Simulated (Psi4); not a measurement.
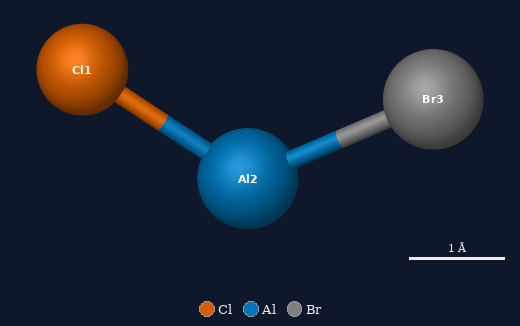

**Figure 1.** The structure (ball-and-stick view, seen at a tilt; atoms are numbered from 1 in the order of the input). Sticks mark near contacts. Bond lengths as drawn: Al–Br 2.27 Å and Al–Cl 2.10 Å.

# Energy and gradient calculation of AlBrCl

The run: energy and gradient calculation of AlBrCl, multiplicity 2, SMILES [Cl][Al][Br]. Method and program: HF/def2-TZVPP, UHF (Psi4 1.11).

The geometry comes from this level: PBE0-D4/def2-TZVP.

Input file (job.in)
```
memory 1.6 GB

molecule m {
  0 2
  Cl     0.439900     1.761100     0.423900
  Al    -0.648100     0.131300    -0.337700
  Br     0.197100    -1.957200    -0.099400
  units angstrom
  symmetry c1
}

set basis def2-TZVPP
set reference uhf
set scf_type df
set damping_percentage 30

gradient("scf")
```

Run on 1 thread of Intel Xeon @ 2.50GHz (Skylake/Cascade Lake), 192 GiB of memory available, shared host.

Launch command:
```bash
psi4 -i job.in -o job.out -n 1
```

The program's output
```
Psi4 1.11 release

gradient() will perform analytic gradient computation.

   => Loading Basis Set <=

    Name: DEF2-TZVPP
    Role: ORBITAL
    Keyword: BASIS

         ---------------------------------------------------------
                                   SCF
                              UHF Reference
                        1 Threads,   1525 MiB Core
         ---------------------------------------------------------

  ==> Geometry <==

    Molecular point group: c1
    Full point group: Cs

    Geometry (in Angstrom), charge = 0, multiplicity = 2:

       Center              X                  Y                   Z               Mass
    ------------   -----------------  -----------------  -----------------  -----------------
         CL           0.512043416363     2.405501555891     0.000000000000    34.968852682000
         AL          -0.807427871456     0.768729696217    -0.000000000000    26.981538530000
         BR           0.049165701512    -1.328704362520     0.000000000000    78.918337600000

  Running in c1 symmetry.

  Rotational constants: A =      0.65851  B =      0.04696  C =      0.04384 [cm^-1]
  Rotational constants: A =  19741.51678  B =   1407.87342  C =   1314.15405 [MHz]
  Nuclear repulsion =  245.578057614561999

  Charge       = 0
  Multiplicity = 2
  Electrons    = 65
  Nalpha       = 33
  Nbeta        = 32

  ==> Algorithm <==

  SCF Algorithm Type is DF.
  DIIS enabled.
  MOM disabled.
  Fractional occupation disabled.
  Guess Type is SAD.
  Energy threshold   = 1.00e-08
  Density threshold  = 1.00e-08
  Integral threshold = 1.00e-12

  ==> Primary Basis <==

  Basis Set: DEF2-TZVPP
    Blend: DEF2-TZVPP
    Number of shells: 44
    Number of basis functions: 132
    Number of Cartesian functions: 151
    Spherical Harmonics?: true
    Max angular momentum: 3

   => Loading Basis Set <=

    Name: (DEF2-TZVPP AUX)
    Role: JKFIT
    Keyword: DF_BASIS_SCF

  ==> Integral Setup <==

  DFHelper Memory: AOs need 0.070 GiB; user supplied 1.118 GiB.
  SCF_SUBTYPE=INCORE selected. In-core MEM_DF algorithm will be used.
  Using in-core AOs.

  ==> MemDFJK: Density-Fitted J/K Matrices <==

    J tasked:                   Yes
    K tasked:                   Yes
    wK tasked:                   No
    Memory [MiB]:              1144
    Algorithm:                 Core
    Schwarz Cutoff:           1E-12
    Mask sparsity (%):       6.6230
    Fitting Condition:        1E-10

   => Auxiliary Basis Set <=

  Basis Set: (DEF2-TZVPP AUX)
    Blend: DEF2-UNIVERSAL-JKFIT
    Number of shells: 136
    Number of basis functions: 522
    Number of Cartesian functions: 681
    Spherical Harmonics?: true
    Max angular momentum: 5

  Minimum eigenvalue in the overlap matrix is 7.6660185698E-03.
  Reciprocal condition number of the overlap matrix is 1.9306185975E-03.
    Using symmetric orthogonalization.

  ==> Pre-Iterations <==

  SCF Guess: Superposition of Atomic Densities via on-the-fly atomic UHF (no occupation information).

   -------------------------
    Irrep   Nso     Nmo
   -------------------------
     A        132     132
   -------------------------
    Total     132     132
   -------------------------

  ==> Iterations <==

                           Total Energy        Delta E     RMS |[F,P]|

   @DF-UHF iter SAD: -3271.79859919493538   -3.27180e+03   0.00000e+00
   @DF-UHF iter   1: -3273.71930896322374   -1.92071e+00   9.41828e-03 ADIIS/DIIS
   @DF-UHF iter   2: -3273.90010983588263   -1.80801e-01   5.41934e-03 ADIIS/DIIS/DAMP=30%
   @DF-UHF iter   3: -3272.33223254696804    1.56788e+00   9.55556e-04 ADIIS/DIIS/DAMP=30%
   @DF-UHF iter   4: -3273.67993763130289   -1.34771e+00   8.45458e-04 ADIIS/DIIS/DAMP=30%
   @DF-UHF iter   5: -3273.73552718536621   -5.55896e-02   2.75695e-04 ADIIS/DIIS/DAMP=30%
   @DF-UHF iter   6: -3273.85496433375738   -1.19437e-01   4.15979e-05 DIIS/DAMP=30%
   @DF-UHF iter   7: -3273.96221252261967   -1.07248e-01   4.31934e-05 DIIS/DAMP=30%
   @DF-UHF iter   8: -3273.97080210961076   -8.58959e-03   3.30378e-05 DIIS/DAMP=30%
   @DF-UHF iter   9: -3273.97046307237315    3.39037e-04   2.02127e-05 DIIS/DAMP=30%
   @DF-UHF iter  10: -3273.97140205195683   -9.38980e-04   1.02603e-05 DIIS/DAMP=30%
   @DF-UHF iter  11: -3273.97281006749245   -1.40802e-03   3.82654e-06 DIIS/DAMP=30%
   @DF-UHF iter  12: -3273.97400757437390   -1.19751e-03   6.33338e-07 DIIS/DAMP=30%
   @DF-UHF iter  13: -3273.97533987196675   -1.33230e-03   6.51059e-07 DIIS/DAMP=30%
   @DF-UHF iter  14: -3273.97520093390267    1.38938e-04   6.10434e-07 DIIS/DAMP=30%
   @DF-UHF iter  15: -3273.97555968181450   -3.58748e-04   3.19607e-07 DIIS/DAMP=30%
   @DF-UHF iter  16: -3273.97557615142978   -1.64696e-05   1.78631e-07 DIIS/DAMP=30%
   @DF-UHF iter  17: -3273.97556665167485    9.49975e-06   1.56527e-07 DIIS/DAMP=30%
   @DF-UHF iter  18: -3273.97556557373673    1.07794e-06   6.79400e-08 DIIS/DAMP=30%
   @DF-UHF iter  19: -3273.97552829711049    3.72766e-05   4.79679e-08 DIIS/DAMP=30%
   @DF-UHF iter  20: -3273.97554427986961   -1.59828e-05   5.28710e-08 DIIS/DAMP=30%
   @DF-UHF iter  21: -3273.97553777554958    6.50432e-06   3.66589e-08 DIIS/DAMP=30%
   @DF-UHF iter  22: -3273.97552947783515    8.29771e-06   1.75453e-08 DIIS/DAMP=30%
   @DF-UHF iter  23: -3273.97553239225363   -2.91442e-06   1.32208e-08 DIIS/DAMP=30%
   @DF-UHF iter  24: -3273.97553387581684   -1.48356e-06   1.23208e-08 DIIS/DAMP=30%
   @DF-UHF iter  25: -3273.97553547130065   -1.59548e-06   5.49287e-09 DIIS/DAMP=30%
   @DF-UHF iter  26: -3273.97553363099723    1.84030e-06   4.55261e-09 DIIS/DAMP=30%
   @DF-UHF iter  27: -3273.97553367636328   -4.53661e-08   7.36211e-09 DIIS/DAMP=30%
   @DF-UHF iter  28: -3273.97553399038088   -3.14018e-07   6.34213e-09 DIIS/DAMP=30%
   @DF-UHF iter  29: -3273.97553382623255    1.64148e-07   4.64696e-09 DIIS/DAMP=30%
   @DF-UHF iter  30: -3273.97553361842529    2.07807e-07   2.89999e-09 DIIS/DAMP=30%
   @DF-UHF iter  31: -3273.97553374011750   -1.21692e-07   1.28671e-09 DIIS/DAMP=30%
   @DF-UHF iter  32: -3273.97553369523985    4.48777e-08   9.42262e-10 DIIS/DAMP=30%
   @DF-UHF iter  33: -3273.97553360470647    9.05334e-08   1.12887e-09 DIIS/DAMP=30%
   @DF-UHF iter  34: -3273.97553370118067   -9.64742e-08   1.09728e-09 DIIS/DAMP=30%
   @DF-UHF iter  35: -3273.97553370241076   -1.23009e-09   9.41233e-10 DIIS/DAMP=30%
  Energy and wave function converged.

  ==> Post-Iterations <==

   @Spin Contamination Metric:   4.125169590E-03
   @S^2 Expected:                7.500000000E-01
   @S^2 Observed:                7.541251696E-01
   @S   Expected:                5.000000000E-01
   @S   Observed:                5.000000000E-01

    Orbital Energies [Eh]
    ---------------------

    Alpha Occupied:

       1A   -490.018131     2A   -104.828512     3A    -65.161028
       4A    -58.561702     5A    -58.516111     6A    -58.515113
       7A    -58.515048     8A    -10.558147     9A     -9.834955
      10A     -8.026221    11A     -8.023565    12A     -8.023451
      13A     -7.445578    14A     -7.441524    15A     -7.441203
      16A     -4.973110    17A     -3.287111    18A     -3.283746
      19A     -3.282876    20A     -3.185904    21A     -3.184677
      22A     -3.184086    23A     -3.180746    24A     -3.180723
      25A     -1.091885    26A     -1.012082    27A     -0.588439
      28A     -0.509549    29A     -0.485193    30A     -0.480778
      31A     -0.435776    32A     -0.433628    33A     -0.340509

    Alpha Virtual:

      34A      0.022682    35A      0.112236    36A      0.115564
      37A      0.190553    38A      0.242902    39A      0.247365
      40A      0.257780    41A      0.264519    42A      0.274747
      43A      0.285238    44A      0.302405    45A      0.357979
      46A      0.390848    47A      0.396507    48A      0.449413
      49A      0.468295    50A      0.473558    51A      0.498392
      52A      0.518543    53A      0.562828    54A      0.583899
      55A      0.613903    56A      0.637815    57A      0.670761
      58A      0.673179    59A      0.717307    60A      0.723671
      61A      0.787865    62A      0.845859    63A      0.873069
      64A      0.878692    65A      0.926660    66A      0.936211
      67A      0.963792    68A      0.976614    69A      1.026622
      70A      1.080972    71A      1.111431    72A      1.164670
      73A      1.225352    74A      1.246068    75A      1.303146
      76A      1.612088    77A      1.614570    78A      1.655941
      79A      1.696683    80A      1.742392    81A      1.814829
      82A      1.814988    83A      1.867670    84A      1.880523
      85A      1.898050    86A      1.912044    87A      1.919982
      88A      1.978048    89A      2.032587    90A      2.106440
      91A      2.108602    92A      2.183203    93A      2.194506
      94A      2.228245    95A      2.238654    96A      2.275904
      97A      2.306578    98A      2.407984    99A      2.412821
     100A      2.453125   101A      2.472733   102A      2.489170
     103A      2.566291   104A      2.575286   105A      2.667943
     106A      2.670941   107A      2.784033   108A      3.091584
     109A      3.462113   110A      3.472169   111A      3.551696
     112A      3.646338   113A      3.986241   114A      4.450911
     115A      4.453709   116A      4.520804   117A      4.555990
     118A      4.708486   119A      7.871759   120A      8.054987
     121A      8.670961   122A      8.674581   123A      8.767233
     124A      8.784946   125A      8.818821   126A      9.822595
     127A      9.923518   128A     10.129639   129A     11.501697
     130A     11.518170   131A     11.860416   132A     25.571247

    Beta Occupied:

       1A   -490.017560     2A   -104.827253     3A    -65.160667
       4A    -58.555663     5A    -58.514981     6A    -58.514946
       7A    -58.514570     8A    -10.556840     9A     -9.833781
      10A     -8.023001    11A     -8.022955    12A     -8.021399
      13A     -7.442476    14A     -7.441300    15A     -7.440420
      16A     -4.961808    17A     -3.279177    18A     -3.278736
      19A     -3.273056    20A     -3.184766    21A     -3.183772
      22A     -3.183031    23A     -3.180550    24A     -3.180508
      25A     -1.082402    26A     -1.001650    27A     -0.562617
      28A     -0.490577    29A     -0.479608    30A     -0.473106
      31A     -0.434772    32A     -0.429033

    Beta Virtual:

      33A      0.003435    34A      0.060741    35A      0.129613
      36A      0.142319    37A      0.212238    38A      0.255735
      39A      0.267102    40A      0.277005    41A      0.285124
      42A      0.286207    43A      0.307030    44A      0.321931
      45A      0.373885    46A      0.394202    47A      0.403254
      48A      0.461705    49A      0.479956    50A      0.483358
      51A      0.504169    52A      0.522506    53A      0.569639
      54A      0.594029    55A      0.618332    56A      0.656598
      57A      0.677584    58A      0.680911    59A      0.723197
      60A      0.739067    61A      0.800694    62A      0.864082
      63A      0.893938    64A      0.895163    65A      0.949796
      66A      0.951386    67A      0.980224    68A      0.990014
      69A      1.034159    70A      1.091767    71A      1.116833
      72A      1.173787    73A      1.233815    74A      1.260688
      75A      1.308437    76A      1.613666    77A      1.616277
      78A      1.661540    79A      1.703977    80A      1.749558
      81A      1.815470    82A      1.815574    83A      1.871301
      84A      1.884163    85A      1.904278    86A      1.912719
      87A      1.921419    88A      1.985040    89A      2.042806
      90A      2.107677    91A      2.112997    92A      2.187467
      93A      2.202948    94A      2.235696    95A      2.242945
      96A      2.289442    97A      2.314595    98A      2.409081
      99A      2.413280   100A      2.460645   101A      2.475790
     102A      2.492014   103A      2.566849   104A      2.577729
     105A      2.671513   106A      2.676553   107A      2.789590
     108A      3.096609   109A      3.466569   110A      3.476670
     111A      3.553910   112A      3.651308   113A      3.989474
     114A      4.451495   115A      4.454328   116A      4.522775
     117A      4.558434   118A      4.711060   119A      7.879113
     120A      8.058370   121A      8.671188   122A      8.674820
     123A      8.768077   124A      8.785953   125A      8.820173
     126A      9.826249   127A      9.934804   128A     10.132559
     129A     11.502072   130A     11.519420   131A     11.863884
     132A     25.572984

    Final Occupation by Irrep:
              A
    DOCC [    32 ]
    SOCC [     1 ]
    NA   [    33 ]
    NB   [    32 ]

  @DF-UHF Final Energy: -3273.97553370241076

   => Energetics <=

    Nuclear Repulsion Energy =            245.5780576145619989
    One-Electron Energy =               -5045.5290927747146270
    Two-Electron Energy =                1525.9755014577419843
    Total Energy =                      -3273.9755337024107575

  UHF NO Occupations:
  HONO-2 :   31  A 1.9996719
  HONO-1 :   32  A 1.9986626
  HONO-0 :   33  A 1.0000000
  LUNO+0 :   34  A 0.0013374
  LUNO+1 :   35  A 0.0003281
  LUNO+2 :   36  A 0.0002735
  LUNO+3 :   37  A 0.0000412

Computation Completed

Properties will be evaluated at   0.000000,   0.000000,   0.000000 [a0]

Properties computed using the SCF density matrix

 Multipole Moments:

 ------------------------------------------------------------------------------------
     Multipole            Electronic (a.u.)      Nuclear  (a.u.)        Total (a.u.)
 ------------------------------------------------------------------------------------

 L = 1.  Multiply by 2.5417464519 to convert [e a0] to [Debye]
 Dipole X            :         -0.5076528           -0.1342172           -0.6418701
 Dipole Y            :         -8.1794790            8.2814598            0.1019808
 Dipole Z            :         -0.0000000           -0.0000000           -0.0000000
 Magnitude           :                                                    0.6499210

 ------------------------------------------------------------------------------------

	total time  =          6 seconds =       0.10 minutes

         ------------------------------------------------------------
                                   SCF GRAD
         ------------------------------------------------------------

  ==> Geometry <==

    Molecular point group: c1
    Full point group: Cs

    Geometry (in Angstrom), charge = 0, multiplicity = 2:

       Center              X                  Y                   Z               Mass
    ------------   -----------------  -----------------  -----------------  -----------------
         CL           0.512043416363     2.405501555891     0.000000000000    34.968852682000
         AL          -0.807427871456     0.768729696217    -0.000000000000    26.981538530000
         BR           0.049165701512    -1.328704362520     0.000000000000    78.918337600000

  Nuclear repulsion =  245.578057614561999

  ==> Basis Set <==

  Basis Set: DEF2-TZVPP
    Blend: DEF2-TZVPP
    Number of shells: 44
    Number of basis functions: 132
    Number of Cartesian functions: 151
    Spherical Harmonics?: true
    Max angular momentum: 3

  ==> DFJKGrad: Density-Fitted SCF Gradients <==

    Gradient:                    1
    J tasked:                  Yes
    K tasked:                  Yes
    wK tasked:                  No
    Integrals threads:           1
    Memory [MiB]:             1144
    Schwarz Cutoff:          1E-12
    Fitting Condition:       1E-10

   => Auxiliary Basis Set <=

  Basis Set: (DEF2-TZVPP AUX)
    Blend: DEF2-UNIVERSAL-JKFIT
    Number of shells: 136
    Number of basis functions: 522
    Number of Cartesian functions: 681
    Spherical Harmonics?: true
    Max angular momentum: 5

  -Total Gradient:
     Atom            X                  Y                   Z
    ------   -----------------  -----------------  -----------------
       1        0.000121578483     0.000634823963     0.000000000001
       2        0.000439697987    -0.001263594552    -0.000000000002
       3       -0.000561276470     0.000628770887     0.000000000001

	total time  =          2 seconds =       0.03 minutes

    Psi4 run time: 0:00:08.07
```

Results in brief

| quantity | value |
| --- | --- |
| outcome | converged |
| total energy | −3273.975534 hartree |
| basis functions | 132 |
| largest force | 0.069 eV/Å |
| ⟨S²⟩ | 0.754 |
| dipole moment | 1.65 D |
| wall time | 9.6 s |
| peak memory | 0.31 GiB |
